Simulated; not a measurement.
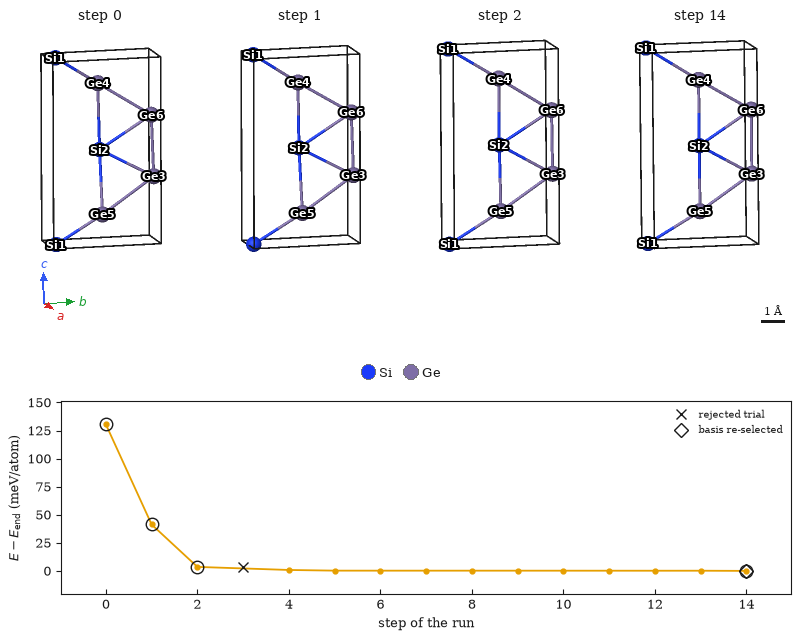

Frames of a relaxation of solid SiGe2 (a generated structure, set up in P1) (coarse preliminary run), marked on the history of the run. The picture is a ball-and-stick view of the cell of the calculation, seen slightly off an axis.

Level of theory: DFT PBE, scalar-relativistic, plane waves, PAW. Set-up: plane-wave cutoff 420 eV; k-point mesh 8 × 4 × 4; occupations gaussian; smearing width 0.2 eV; no spin polarisation; cell and atoms relaxed; force threshold 0.025 eV/Å; at most 60 steps.

Describe the path.

Answer. Over 12 accepted moves (14 points after the start) the energy falls by 130 meV per atom. The largest force component goes from 2.6 to 0.009 eV/Å. The pressure goes from 5.33 to 0.04 GPa. The line search rejected the trial step at point 3 of the run, counted from 0. The SCF was repeated once at an unchanged geometry on a basis and grid sized afresh for the cell, which shifted the energy by 0.2 meV per atom at most. Si1 moves most relative to the cell: 0.38 Å roughly along [−1 −1 0]. Largest moves by element: Si 0.38 Å, Ge 0.23 Å. Cell: a 2.629 → 2.647 Å (+0.7 %), b 4.841 → 4.692 Å (−3.1 %), c 8.259 → 8.657 Å (+4.8 %), α 89.0° → 90.0°, β 91.1° → 90.0°, γ 91.2° → 90.0°. Volume +2.3 %. Near-neighbour distances that change, for instance: Si1–Ge4 2.299 → 2.785 Å, Si1–Ge4 (another image) 3.180 → 2.785 Å, Ge4–Ge5 2.488 → 2.838 Å, Si1–Ge5 2.999 → 2.700 Å. Among the angles between lasting bonds that change: Ge3–Si2–Ge6 161.8° → 177.0°, Si2–Ge6–Ge4 165.3° → 178.4°, Si2–Ge6–Ge6 81.0° → 90.0°. The space group (tolerance 0.01 Å) goes from P1 (No. 1) to Pmma (No. 51). The run took 7 min on 1 thread of Arm Neoverse V1, with other jobs on the host, peak memory 0.47 GiB. Energy changes below include the shifts from bases selected anew. From step 0 to 1: Si2 moves most (0.20 Å), volume +1.3 %, energy −89.2 meV per atom. From step 1 to 2: Si1 moves most (0.20 Å), volume +1.1 %, energy −37.8 meV per atom. From step 2 to 14: Ge4 moves most (0.07 Å), volume −0.1 %, energy −3.6 meV per atom.

| step | E − E(0), meV/atom | largest force component, eV/Å | pressure, GPa | volume, Å³/atom | note |
| --- | --- | --- | --- | --- | --- |
| 0 | 0.00 | 2.5701 | 5.33 | 17.509 |  |
| 1 | -89.16 | 1.1344 | 1.91 | 17.740 |  |
| 2 | -126.93 | 0.2519 | 0.00 | 17.933 |  |
| 3 | -126.62 | 0.0789 | 0.08 | 18.009 | rejected |
| 4 | -129.66 | 0.0464 | 0.10 | 17.933 |  |
| 5 | -130.25 | 0.0047 | 0.12 | 17.888 |  |
| 6 | -130.27 | 0.0083 | 0.01 | 17.911 |  |
| 7 | -130.28 | 0.0049 | 0.00 | 17.914 |  |
| 8 | -130.28 | 0.0037 | -0.01 | 17.914 |  |
| 9 | -130.28 | 0.0067 | -0.01 | 17.913 |  |
| 10 | -130.30 | 0.0211 | 0.02 | 17.904 |  |
| 11 | -130.31 | 0.0133 | 0.00 | 17.909 |  |
| 12 | -130.33 | 0.0101 | 0.00 | 17.912 |  |
| 13 | -130.32 | 0.0090 | 0.02 | 17.914 |  |
| 14 | -130.48 | 0.0090 | 0.04 | 17.914 | same geometry, new basis |
